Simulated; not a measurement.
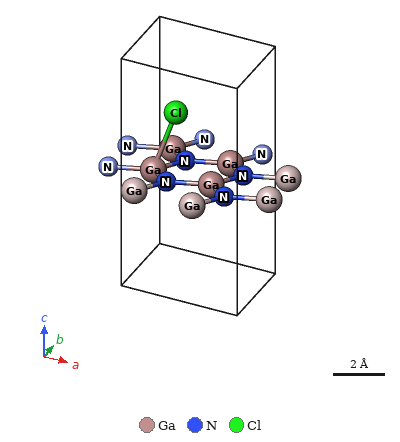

Fig. 1: The starting structure (ball-and-stick view of the cell of the calculation, with the vacuum cut short, seen slightly off an axis; neighbours outside the cell are drawn fainter). An atom can appear more than once, as a periodic image.

**Geometry relaxation of Ga₄N₄Cl (part 1 of 2)**

- system: Ga₄N₄Cl (slab, 9 atoms in the cell)
- method: DFT PBE+D3(BJ), scalar-relativistic, plane waves, PAW, PAW set soft_1, spin-polarised

The input holds or restrains some coordinates. Forces given for the steps count only the free coordinates. Figures and captions count atoms from 1; the log counts them from 0 in places.

## Log
```
Engine: dft, aarch64-unknown-linux-gnu
Pseudopotentials: kind: paw
Pseudopotential: Ga, paw, valence charge 13, recommended cutoff 420 eV (normal), [file]
Pseudopotential: N, paw, valence charge 5, recommended cutoff 420 eV (normal), [file]
Pseudopotential: Cl, paw, valence charge 7, recommended cutoff 420 eV (normal), [file]
Functional definition: PBE
  parameter kappa = 0.804
  parameter beta = 0.06672455060314922
  exchange = pbe_x(kappa = kappa, mu = beta*pi^2/3)
  correlation = pbe_c(beta = beta)
Crystal: 9 atoms, lattice volume = 552.083 Å³
Basis set: ecut = 420 eV, 10863 PW (Γ), exchange–correlation on 90×90×216 points (8 copies of the dense FFT grid, shifted against one another)
Bands: 49, of which v1, the nominal top of the filled ones, is band 40 counted from 1 (39 counted from 0)
Symmetry: 2 space group operations
k-points: 13 of 36 (time reversal used)
Non-local potential: Ga, projectors of the file, l = 0: 2, l = 1: 2, l = 2: 3, l = 3: 1
Non-local potential: N, projectors of the file, l = 0: 2, l = 1: 2, l = 2: 1
Non-local potential: Cl, projectors of the file, l = 0: 2, l = 1: 2, l = 2: 1
PAW form: soft (Blöchl's): semilocal exchange-correlation on the pseudo side does not see the compensation charge
PAW one-centre angular grid: Ga, 590 points (default); XC on 64 Gauss nodes
PAW one-centre angular grid: N, 110 points (default); XC on 64 Gauss nodes
PAW one-centre angular grid: Cl, 110 points (default); XC on 64 Gauss nodes
Initial density: superposition of atomic densities (neutral atoms: chi_scale 0, normalization atom)
Starting moments: Σ|m| = 1 μB on 1 of 9 sites
Initial wavefunctions: pseudopotential atomic-orbital guess
Functional: x = pbe(κ = 0.804, μ = 0.2195149727645171), c = pbe(β = 0.06672455060314922)
SCF iter   1: F=—  HF=-17759.200153 eV  |F-HF|=—  |Δ(HF+E_count)|=         —  Δρ=3.90e-2 (↑3.86e-2 ↓3.90e-2)  dr2=4.23e1  dr2_m=1.42e-1  M=1.000 μB ∫|m|=1.035 μB  β_m=0.30  ethr=3.10e-3  p=0.000 e·Å  D=4.94e-6 V/Å  ΔV_dip=-0.00 eV  dr2_dipole=2.29e-2  V_vac-E_F(+/−)=8.46/8.46 eV  ⟨swp⟩=7.2  Hψ=5562  notcnv=0  defer=8
efield: sawtooth ramp at fractional position 0.8163 (placed from the atoms, in the widest stretch of the axis that holds none; the zero of the levels goes with the place), width 0.0400; the density the first Hamiltonian is built on has a dipole p = 0.000 e·Å; the dipole correction subtracts the counter field D = 4.94e-6 V/Å, which shifts the + side's vacuum level by -0.00 eV against the − side's; the planar-averaged density in the ramp window peaks in size at 6.0e-6 e/Å³
preconditioner: auto → Resta (q_TF=auto, 1.973 Å⁻¹)  ε∞=1.9  [insulator: Δε(μ)=0.088 eV  Ē_g=14.804 eV  σ=0.050 eV  W_gap=0.78  n_scr=56 (ndim 8)  ℏωp=14.0 eV  f_vac=0.667  D(μ)=3.61/eV (n_scr^D=4)  ε∞_Penn≈1.9  vacuum switching on, ρ_ref=1.6e-2 e/Å³]
spin=Collinear: Resta preconditioning applied to the charge; magnetization (m = ρ↑ − ρ↓) channel mixes plain (no charge-response kernel on spin).
SCF iter   2: F=—  HF=-17749.491529 eV  |F-HF|=—  |Δ(HF+E_count)|=    9.71e0  Δρ=1.69e-2 (↑1.16e-2 ↓1.69e-2)  dr2=4.65e0  dr2_m=2.57e-1  M=0.663 μB ∫|m|=0.704 μB  β_m=0.30  ethr=3.10e-3  p=0.060 e·Å  D=1.97e-2 V/Å  ΔV_dip=-0.31 eV  dr2_dipole=5.36e-1  V_vac-E_F(+/−)=6.95/7.26 eV  ⟨swp⟩=3.7  Hψ=3075  notcnv=0  defer=67  κ⁻¹=1.0e0(r=1)
preconditioner: auto → LDOS  [metal: Δε(μ)=0.006 eV  Ē_g=14.706 eV  σ=0.050 eV  W_gap=0.06  n_scr=56 (ndim 8)  ℏωp=14.0 eV  f_vac=0.678  D(μ)=9.21/eV (n_scr^D=50)]
spin=Collinear: LDOS preconditioning applied to the charge; magnetization (m = ρ↑ − ρ↓) channel mixes plain (no charge-response kernel on spin).
SCF iter   3: F=—  HF=-17749.178539 eV  |F-HF|=—  |Δ(HF+E_count)|=   3.13e-1  Δρ=1.30e-2 (↑8.21e-3 ↓1.30e-2)  dr2=2.95e0  dr2_m=1.80e-1  M=0.912 μB ∫|m|=0.943 μB  β_m=0.30  ethr=3.10e-3  p=-0.025 e·Å  D=-8.13e-3 V/Å  ΔV_dip=0.13 eV  dr2_dipole=4.16e-1  V_vac-E_F(+/−)=6.87/6.75 eV  ⟨swp⟩=2.0  Hψ=1637  notcnv=0  defer=69  κ⁻¹=7.1e-3(r=2)
SCF iter   4: F=—  HF=-17748.596853 eV  |F-HF|=—  |Δ(HF+E_count)|=   5.82e-1  Δρ=6.07e-3 (↑6.07e-3 ↓4.59e-3)  dr2=2.69e-1  dr2_m=5.31e-2  M=1.000 μB ∫|m|=1.040 μB  β_m=0.30  ethr=3.10e-3  p=-0.330 e·Å  D=-1.08e-1 V/Å  ΔV_dip=1.68 eV  dr2_dipole=1.42e-2  V_vac-E_F(+/−)=7.06/5.39 eV  ⟨swp⟩=3.9  Hψ=2406  notcnv=0  defer=61  κ⁻¹=3.1e-4(r=3)
SCF iter   5: F=—  HF=-17748.633804 eV  |F-HF|=—  |Δ(HF+E_count)|=   3.70e-2  Δρ=3.00e-3 (↑2.97e-3 ↓3.00e-3)  dr2=7.11e-2  dr2_m=2.97e-2  M=1.000 μB ∫|m|=1.053 μB  β_m=0.30  ethr=3.41e-4  p=-0.376 e·Å  D=-1.23e-1 V/Å  ΔV_dip=1.91 eV  dr2_dipole=6.18e-3  V_vac-E_F(+/−)=7.02/5.11 eV  ⟨swp⟩=4.0  Hψ=2613  notcnv=0  defer=64  κ⁻¹=9.7e-5(r=4)
SCF iter   6: F=—  HF=-17748.665161 eV  |F-HF|=—  |Δ(HF+E_count)|=   3.14e-2  Δρ=1.73e-3 (↑1.69e-3 ↓1.73e-3)  dr2=8.23e-3  dr2_m=1.27e-2  M=1.000 μB ∫|m|=1.065 μB  β_m=1.00  ethr=9.00e-5  p=-0.417 e·Å  D=-1.37e-1 V/Å  ΔV_dip=2.12 eV  dr2_dipole=1.52e-6  V_vac-E_F(+/−)=7.05/4.93 eV  ⟨swp⟩=2.8  Hψ=1605  notcnv=0  defer=64  κ⁻¹=8.5e-5(r=5)
SCF iter   7: F=—  HF=-17748.680835 eV  |F-HF|=—  |Δ(HF+E_count)|=   1.57e-2  Δρ=9.28e-4 (↑3.82e-4 ↓9.28e-4)  dr2=7.35e-3  dr2_m=1.36e-3  M=1.000 μB ∫|m|=1.094 μB  β_m=0.30  ethr=1.04e-5  p=-0.417 e·Å  D=-1.37e-1 V/Å  ΔV_dip=2.12 eV  dr2_dipole=3.79e-4  V_vac-E_F(+/−)=7.01/4.89 eV  ⟨swp⟩=2.0  Hψ=2490  notcnv=0  defer=64  κ⁻¹=1.7e-5(r=6)
SCF iter   8: F=—  HF=-17748.684030 eV  |F-HF|=—  |Δ(HF+E_count)|=   3.20e-3  Δρ=3.82e-4 (↑3.55e-4 ↓3.82e-4)  dr2=1.91e-3  dr2_m=4.08e-4  M=1.000 μB ∫|m|=1.100 μB  β_m=1.00  ethr=9.30e-6  p=-0.429 e·Å  D=-1.41e-1 V/Å  ΔV_dip=2.18 eV  dr2_dipole=2.08e-4  V_vac-E_F(+/−)=7.03/4.85 eV  ⟨swp⟩=2.3  Hψ=1682  notcnv=0  defer=63  κ⁻¹=1.0e-5(r=7)
SCF iter   9: F=—  HF=-17748.685236 eV  |F-HF|=—  |Δ(HF+E_count)|=   1.21e-3  Δρ=1.84e-4 (↑1.44e-4 ↓1.84e-4)  dr2=1.22e-4  dr2_m=1.05e-4  M=1.000 μB ∫|m|=1.107 μB  β_m=0.30  ethr=2.42e-6  p=-0.422 e·Å  D=-1.38e-1 V/Å  ΔV_dip=2.14 eV  dr2_dipole=1.93e-7  V_vac-E_F(+/−)=7.02/4.88 eV  ⟨swp⟩=2.4  Hψ=1955  notcnv=0  defer=60  κ⁻¹=8.4e-7(r=8)
SCF iter  10: F=—  HF=-17748.685782 eV  |F-HF|=—  |Δ(HF+E_count)|=   5.46e-4  Δρ=1.36e-4 (↑1.17e-4 ↓1.36e-4)  dr2=1.27e-5  dr2_m=7.67e-5  M=1.000 μB ∫|m|=1.109 μB  β_m=0.30  ethr=1.54e-7  p=-0.422 e·Å  D=-1.38e-1 V/Å  ΔV_dip=2.14 eV  dr2_dipole=2.33e-7  V_vac-E_F(+/−)=7.03/4.88 eV  ⟨swp⟩=2.1  Hψ=2233  notcnv=0  defer=60  κ⁻¹=7.7e-7(r=8)
SCF iter  11: F=—  HF=-17748.686009 eV  |F-HF|=—  |Δ(HF+E_count)|=   2.27e-4  Δρ=1.12e-4 (↑9.64e-5 ↓1.12e-4)  dr2=6.16e-6  dr2_m=5.38e-5  M=1.000 μB ∫|m|=1.110 μB  β_m=0.30  ethr=1.61e-8  p=-0.422 e·Å  D=-1.38e-1 V/Å  ΔV_dip=2.14 eV  dr2_dipole=4.69e-7  V_vac-E_F(+/−)=7.03/4.88 eV  ⟨swp⟩=23.5  Hψ=13867  notcnv=0  κ⁻¹=4.9e-7(r=8)
SCF iter  12: F=—  HF=-17748.686128 eV  |F-HF|=—  |Δ(HF+E_count)|=   1.18e-4  Δρ=9.32e-5 (↑7.76e-5 ↓9.32e-5)  dr2=4.29e-6  dr2_m=3.66e-5  M=1.000 μB ∫|m|=1.111 μB  β_m=0.30  ethr=7.80e-9  p=-0.422 e·Å  D=-1.38e-1 V/Å  ΔV_dip=2.14 eV  dr2_dipole=4.20e-7  V_vac-E_F(+/−)=7.03/4.88 eV  ⟨swp⟩=17.3  Hψ=11607  notcnv=0  κ⁻¹=5.4e-7(r=8)
SCF iter  13: F=—  HF=-17748.686185 eV  |F-HF|=—  |Δ(HF+E_count)|=   5.75e-5  Δρ=6.85e-5 (↑6.85e-5 ↓6.20e-5)  dr2=5.62e-7  dr2_m=2.15e-5  M=1.000 μB ∫|m|=1.112 μB  β_m=1.20  ethr=5.43e-9  p=-0.423 e·Å  D=-1.38e-1 V/Å  ΔV_dip=2.15 eV  dr2_dipole=4.91e-8  V_vac-E_F(+/−)=7.03/4.88 eV  ⟨swp⟩=14.9  Hψ=11023  notcnv=0
Mixer restart at iter 13: flushing history
spin-set hold released at iteration 13 (site moments contracting): the magnetisation degrees of freedom join the quasi-Newton model from the next iteration; the mixer history was flushed
SCF iter  14: F=—  HF=-17748.686214 eV  |F-HF|=—  |Δ(HF+E_count)|=   2.89e-5  Δρ=3.52e-5 (↑1.20e-5 ↓3.52e-5)  dr2=1.18e-5  dr2_m=2.48e-6  M=1.000 μB ∫|m|=1.114 μB  β_m=0.44  ethr=7.11e-10  p=-0.423 e·Å  D=-1.38e-1 V/Å  ΔV_dip=2.15 eV  dr2_dipole=1.51e-6  V_vac-E_F(+/−)=7.03/4.88 eV  ⟨swp⟩=14.3  Hψ=12819  notcnv=0
density mixer auto → msr1: a metal under ldos (density of states about μ 0.67 of a free-electron gas's, 56 screened modes)
SCF iter  15: F=—  HF=-17748.686241 eV  |F-HF|=—  |Δ(HF+E_count)|=   2.67e-5  Δρ=2.89e-5 (↑1.24e-5 ↓2.89e-5)  dr2=7.79e-6  dr2_m=1.90e-6  M=1.000 μB ∫|m|=1.115 μB  β_m=0.72  ethr=7.11e-10  p=-0.423 e·Å  D=-1.39e-1 V/Å  ΔV_dip=2.15 eV  dr2_dipole=9.90e-7  V_vac-E_F(+/−)=7.03/4.88 eV  ⟨swp⟩=13.7  Hψ=10333  notcnv=0
SCF iter  16: F=—  HF=-17748.686253 eV  |F-HF|=—  |Δ(HF+E_count)|=   1.26e-5  Δρ=9.93e-6 (↑5.99e-6 ↓9.93e-6)  dr2=1.21e-6  dr2_m=2.40e-7  M=1.000 μB ∫|m|=1.115 μB  β_m=0.86  ethr=7.11e-10  p=-0.423 e·Å  D=-1.39e-1 V/Å  ΔV_dip=2.15 eV  dr2_dipole=1.73e-7  V_vac-E_F(+/−)=7.03/4.88 eV  ⟨swp⟩=14.6  Hψ=10978  notcnv=0
SCF iter  17: F=-17748.686256 eV  HF=-17748.686256 eV  |F-HF|=2.02e-7  |Δ(HF+E_count)|=   2.72e-6  Δρ=2.53e-6 (↑2.52e-6 ↓2.53e-6)  dr2=1.73e-7  dr2_m=1.22e-8  M=1.000 μB ∫|m|=1.116 μB  ethr=7.11e-10  p=-0.423 e·Å  D=-1.39e-1 V/Å  ΔV_dip=2.15 eV  dr2_dipole=1.98e-8  V_vac-E_F(+/−)=7.03/4.88 eV  ⟨swp⟩=14.9  Hψ=10639  notcnv=0
SCF 1 converged in 17 iterations: F = -17748.686256 eV  dr2 = 1.73e-7
  greatest PAW one-centre occupation: 0.996 electrons in one spin orbital (limit 2), on the Ga atom at site 1 (counted from 0), in its partial waves of l = 2
relax step   1: F+E_penalty+E_count = -17748.68625622 eV  Δ(F+E_penalty+E_count) = +0.000e0 eV  max|allowed force component| = 7.616e-2 eV/Å  Δτ_max = 0.0000 Å  (17 SCF iters, dr2 threshold 1.56e-5 eV, accepted)
Initial density: handed on by an earlier stage of this run
Starting moments: Σ|m| = 1 μB on 1 of 9 sites; this step starts from the density that it was given
Initial wavefunctions: those handed on with the density
iter 1 solved again at ethr=4.92e-7 eV; its pass at ethr=3.10e-3 eV (dr2=3.89e-4 eV) is discarded
SCF iter   1: F=—  HF=-17748.687061 eV  |F-HF|=—  |Δ(HF+E_count)|=         —  Δρ=1.58e-4 (↑9.34e-5 ↓1.58e-4)  dr2=4.08e-4  dr2_m=4.33e-5  M=1.000 μB ∫|m|=1.115 μB  β_m=1.20  ethr=4.92e-7  p=-0.423 e·Å  D=-1.39e-1 V/Å  ΔV_dip=2.15 eV  dr2_dipole=6.40e-5  V_vac-E_F(+/−)=7.02/4.87 eV  ⟨swp⟩=2.0  Hψ=3509  notcnv=0  defer=49
efield: sawtooth ramp at fractional position 0.8163 (handed on by an earlier solve), width 0.0400; the density the first Hamiltonian is built on has a dipole p = -0.423 e·Å; the dipole correction subtracts the counter field D = -1.39e-1 V/Å, which shifts the + side's vacuum level by +2.15 eV against the − side's; the planar-averaged density in the ramp window peaks in size at 5.7e-6 e/Å³
preconditioner: auto → Resta (q_TF=auto, 1.973 Å⁻¹)  ε∞=1.9  [insulator: Δε(μ)=0.182 eV  Ē_g=14.527 eV  σ=0.050 eV  W_gap=0.99  n_scr=56 (ndim 8)  ℏωp=14.0 eV  f_vac=0.698  D(μ)=0.15/eV (n_scr^D=0)  ε∞_Penn≈1.9  vacuum switching on, ρ_ref=1.5e-2 e/Å³]
spin=Collinear: Resta preconditioning applied to the charge; magnetization (m = ρ↑ − ρ↓) channel mixes plain (no charge-response kernel on spin).
SCF iter   2: F=—  HF=-17748.687050 eV  |F-HF|=—  |Δ(HF+E_count)|=   1.06e-5  Δρ=1.09e-4 (↑4.55e-5 ↓1.09e-4)  dr2=1.27e-4  dr2_m=1.33e-5  M=1.000 μB ∫|m|=1.115 μB  β_m=1.20  ethr=4.92e-7  p=-0.419 e·Å  D=-1.37e-1 V/Å  ΔV_dip=2.13 eV  dr2_dipole=2.62e-6  V_vac-E_F(+/−)=7.00/4.88 eV  ⟨swp⟩=2.0  Hψ=1547  notcnv=0  defer=49  κ⁻¹=1.0e0(r=1)
density mixer auto → broyden: gapped, with many states about μ (density of states about μ 0.66 of a free-electron gas's, 56 screened modes)
SCF iter   3: F=—  HF=-17748.687039 eV  |F-HF|=—  |Δ(HF+E_count)|=   1.07e-5  Δρ=4.48e-5 (↑4.06e-5 ↓4.48e-5)  dr2=3.63e-5  dr2_m=1.98e-7  M=1.000 μB ∫|m|=1.116 μB  β_m=1.20  ethr=1.61e-7  p=-0.420 e·Å  D=-1.38e-1 V/Å  ΔV_dip=2.13 eV  dr2_dipole=1.27e-10  V_vac-E_F(+/−)=7.01/4.87 eV  ⟨swp⟩=1.7  Hψ=1329  notcnv=0  defer=49  κ⁻¹=3.8e-2(r=2)
SCF iter   4: F=—  HF=-17748.687034 eV  |F-HF|=—  |Δ(HF+E_count)|=   5.09e-6  Δρ=2.67e-5 (↑2.12e-5 ↓2.67e-5)  dr2=1.10e-5  dr2_m=4.52e-7  M=1.000 μB ∫|m|=1.116 μB  β_m=1.20  ethr=4.59e-8  p=-0.420 e·Å  D=-1.38e-1 V/Å  ΔV_dip=2.13 eV  dr2_dipole=1.26e-6  V_vac-E_F(+/−)=7.00/4.87 eV  ⟨swp⟩=2.0  Hψ=1662  notcnv=0  defer=49  κ⁻¹=6.4e-3(r=3)
SCF iter   5: F=—  HF=-17748.687034 eV  |F-HF|=—  |Δ(HF+E_count)|=   1.23e-7  Δρ=1.33e-5 (↑1.14e-5 ↓1.33e-5)  dr2=2.33e-6  dr2_m=3.65e-8  M=1.000 μB ∫|m|=1.116 μB  β_m=1.20  ethr=1.40e-8  p=-0.419 e·Å  D=-1.37e-1 V/Å  ΔV_dip=2.13 eV  dr2_dipole=6.36e-8  V_vac-E_F(+/−)=7.00/4.87 eV  ⟨swp⟩=2.0  Hψ=1575  notcnv=0  defer=49  κ⁻¹=1.7e-3(r=4)
SCF iter   6: F=—  HF=-17748.687034 eV  |F-HF|=—  |Δ(HF+E_count)|=   2.57e-7  Δρ=5.07e-6 (↑5.07e-6 ↓4.51e-6)  dr2=2.88e-7  dr2_m=4.65e-9  M=1.000 μB ∫|m|=1.116 μB  β_m=1.20  ethr=2.94e-9  p=-0.419 e·Å  D=-1.37e-1 V/Å  ΔV_dip=2.13 eV  dr2_dipole=1.38e-9  V_vac-E_F(+/−)=7.00/4.87 eV  ⟨swp⟩=2.0  Hψ=1639  notcnv=0  defer=49  κ⁻¹=4.2e-4(r=5)
iter 7 did not close the SCF: its close was put off for a magnetic moment that had not settled (scf_convergence_deferred on its scf_iter line)
SCF iter   7: F=-17748.687034 eV  HF=-17748.687034 eV  |F-HF|=7.06e-9  |Δ(HF+E_count)|=   9.26e-8  Δρ=1.32e-6 (↑1.32e-6 ↓1.28e-6)  dr2=1.60e-8  dr2_m=1.41e-9  M=1.000 μB ∫|m|=1.116 μB  β_m=1.20  ethr=1.27e-10  p=-0.419 e·Å  D=-1.37e-1 V/Å  ΔV_dip=2.13 eV  dr2_dipole=6.16e-11  V_vac-E_F(+/−)=7.00/4.87 eV  ⟨swp⟩=15.9  Hψ=9711  notcnv=0  κ⁻¹=3.7e-5(r=6)
SCF iter   8: F=-17748.687034 eV  HF=-17748.687034 eV  |F-HF|=3.10e-9  |Δ(HF+E_count)|=   6.71e-9  Δρ=8.77e-7 (↑7.86e-7 ↓8.77e-7)  dr2=7.04e-9  dr2_m=8.94e-11  M=1.000 μB ∫|m|=1.116 μB  ethr=2.03e-11  p=-0.419 e·Å  D=-1.37e-1 V/Å  ΔV_dip=2.13 eV  dr2_dipole=8.70e-12  V_vac-E_F(+/−)=7.00/4.87 eV  ⟨swp⟩=7.2  Hψ=8120  notcnv=0
SCF 2 converged in 8 iterations: F = -17748.687034 eV  dr2 = 7.04e-9
relax step   2: F+E_penalty+E_count = -17748.68703443 eV  Δ(F+E_penalty+E_count) = -7.782e-4 eV  max|allowed force component| = 2.173e-2 eV/Å  Δτ_max = 0.0158 Å  (8 SCF iters, accepted)
```

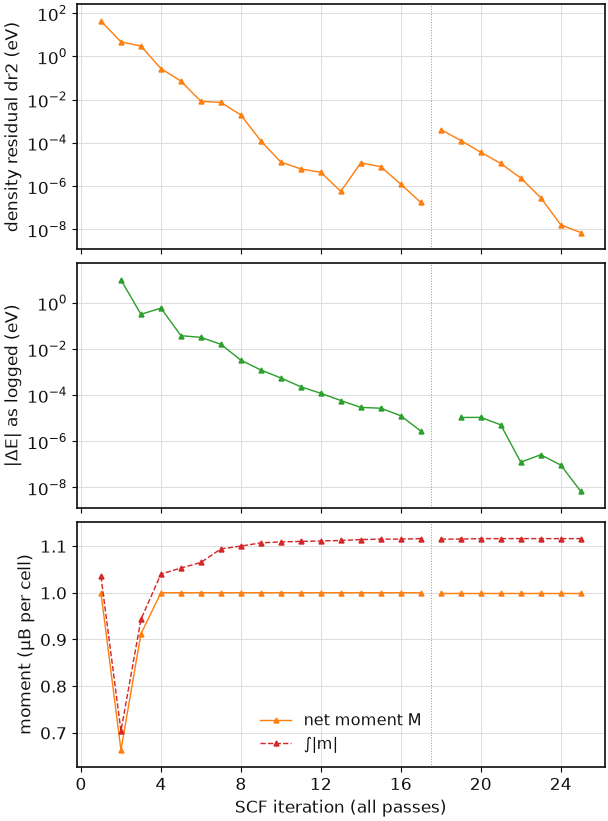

Fig. 2: Convergence of the self-consistent field: density residual dr2, size of the energy change and magnetic moment against the SCF iteration. The dotted lines part the SCF passes of the relaxation: geometry steps, rejected trials and re-solves on a re-selected basis. The passes take 17 and 8 iterations. The net moment starts and ends at 1.0 μB per cell.

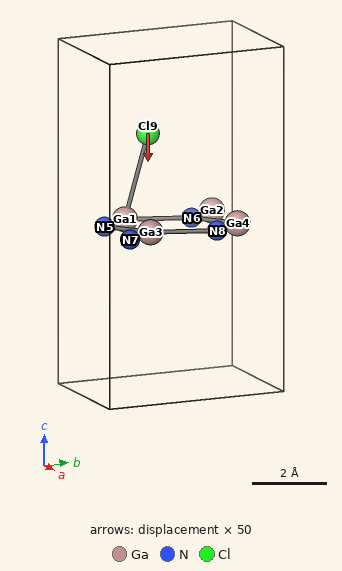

Fig. 3: The starting structure with the displacements as red arrows, magnified 50 times (ball-and-stick view of the cell of the calculation, with the vacuum cut short, seen slightly off an axis). After 1 geometry step the energy has fallen by 0.1 meV per atom. Largest force component: 0.076 eV/Å at the start, 0.022 eV/Å at the end. The atom that moves furthest is Cl9 (0.016 Å). Ga and N stay in place. The cell stays as it was. Among the contacts that change: Ga1–Cl9 2.597 → 2.582 Å. (Atoms are counted from 1 in the order of the input.)

Time and hardware: the PBE+D3(BJ) relaxation behind this (9 atoms in its input) took 4.1 min of wall time on 2 threads of Arm Neoverse N1, with a peak memory of 1 GiB. Launch command: `dft run input.yaml --threads 2 --pin off --max-ram 6144MiB --backend cpu --events-out ev --progress --plain --runs-dir out`. The host was shared with other jobs. The program was a development build.
